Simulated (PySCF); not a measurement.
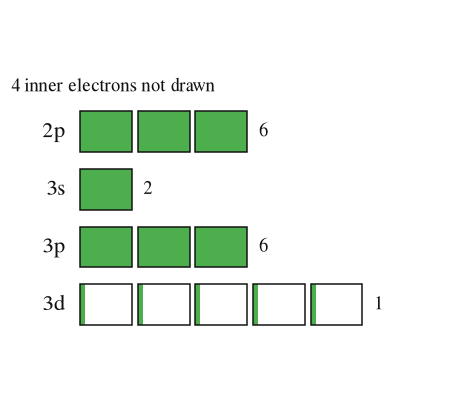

Figure 1. The outer shells of the nominal configuration: a box for each of the 2l + 1 orbitals, shaded by the share of the shell that is filled, with the electron count at the right.

Atomic calculation, with input and output: K

- system: K, configuration 1s2 2s2 2p6 3s2 3p6 3d1, multiplicity 2.
- method: unrestricted M06-L, x2c-QZVPPall, spin-free X2C-1e, Gaussian nucleus (PySCF)

**Input**
```python
from pyscf import gto, scf, dft, mp, cc
import basis_set_exchange as bse
mol = gto.M(atom="K 0 0 0", charge=0, spin=1, symmetry="D2h",
            basis=gto.basis.parse(bse.get_basis("x2c-QZVPPall", elements=["K"], fmt="nwchem")),
            nucmod="G")
mf = dft.UKS(mol, xc="M06L").sfx2c1e()
mf.irrep_nelec = {'Ag': (3, 3), 'B1g': (1, 0), 'B1u': (2, 2), 'B2u': (2, 2), 'B3u': (2, 2)}
mf.kernel()
```

The script is an equivalent of what the driver set up; the driver started from orbitals of its own, so the log can be shorter than this script's would be, and it computed the properties (radii, ⟨L²⟩, response) afterwards. It held the occupations shell by shell, which the script's counts by irreducible representation don't always enforce.

Hardware: 1 CPU thread, shared host.

**The program's output (extracts)**
```
damping factor = 0
level_shift factor = 0
DIIS = <class 'pyscf.scf.diis.CDIIS'>
diis_start_cycle = 1
diis_space = 10
diis_damp = 0
SCF conv_tol = 1e-09
SCF conv_tol_grad = None
number electrons alpha = 10  beta = 9
XC functionals = M06L
    Y. Zhao and D. G. Truhlar.,  J. Chem. Phys. 125, 194101 (2006)
    Y. Zhao and D. G. Truhlar.,  J. Chem. Phys. 125, 194101 (2006)
    Y. Zhao and D. G. Truhlar.,  Theor. Chem. Acc. 120, 215 (2008)
cycle= 1 E= -602.1304889618  delta_E= -0.00414  |g|= 0.0294  |ddm|= 0.195
cycle= 2 E= -602.130764164797  delta_E= -0.000275  |g|= 0.0234  |ddm|= 0.112
cycle= 3 E= -602.131059172991  delta_E= -0.000295  |g|= 0.00161  |ddm|= 0.0495
cycle= 4 E= -602.13106148514  delta_E= -2.31e-06  |g|= 0.00111  |ddm|= 0.00847
cycle= 5 E= -602.131061898414  delta_E= -4.13e-07  |g|= 0.00245  |ddm|= 0.00389
cycle= 6 E= -602.131062492109  delta_E= -5.94e-07  |g|= 0.000718  |ddm|= 0.00158
cycle= 7 E= -602.13106203874  delta_E= 4.53e-07  |g|= 0.0018  |ddm|= 0.000818
cycle= 8 E= -602.131061665205  delta_E= 3.74e-07  |g|= 0.00267  |ddm|= 0.00322
cycle= 9 E= -602.131061555042  delta_E= 1.1e-07  |g|= 0.00169  |ddm|= 0.000326
cycle= 10 E= -602.131061709956  delta_E= -1.55e-07  |g|= 0.00262  |ddm|= 0.000348
[... 80 cycles left out ...]
cycle= 41 E= -602.13106213263  delta_E= 2.72e-07  |g|= 0.00425  |ddm|= 0.000397
cycle= 42 E= -602.131062517649  delta_E= -3.85e-07  |g|= 0.00331  |ddm|= 0.000562
cycle= 43 E= -602.131062770205  delta_E= -2.53e-07  |g|= 0.00343  |ddm|= 0.000477
cycle= 44 E= -602.131062966317  delta_E= -1.96e-07  |g|= 0.00131  |ddm|= 0.000576
cycle= 45 E= -602.131062985214  delta_E= -1.89e-08  |g|= 0.00116  |ddm|= 0.000108
cycle= 46 E= -602.131062954169  delta_E= 3.1e-08  |g|= 0.0026  |ddm|= 0.000404
cycle= 47 E= -602.131063005094  delta_E= -5.09e-08  |g|= 0.000566  |ddm|= 0.000283
cycle= 48 E= -602.131062991004  delta_E= 1.41e-08  |g|= 0.00153  |ddm|= 0.000192
cycle= 49 E= -602.131062873341  delta_E= 1.18e-07  |g|= 0.00157  |ddm|= 0.000702
cycle= 50 E= -602.13106283472  delta_E= 3.86e-08
```

**What the run reported**

```
      quantity                   value
       outcome           not converged
  total energy     −602.131062 hartree
          ⟨S²⟩                   0.750
          ⟨L²⟩                    6.00
SCF iterations                     170
      CPU time  47 s (integrals apart)
```

**Diagnosis**

The run did not meet its convergence test in 170 iterations, so its last values are not results. This is not the ground configuration of the species.
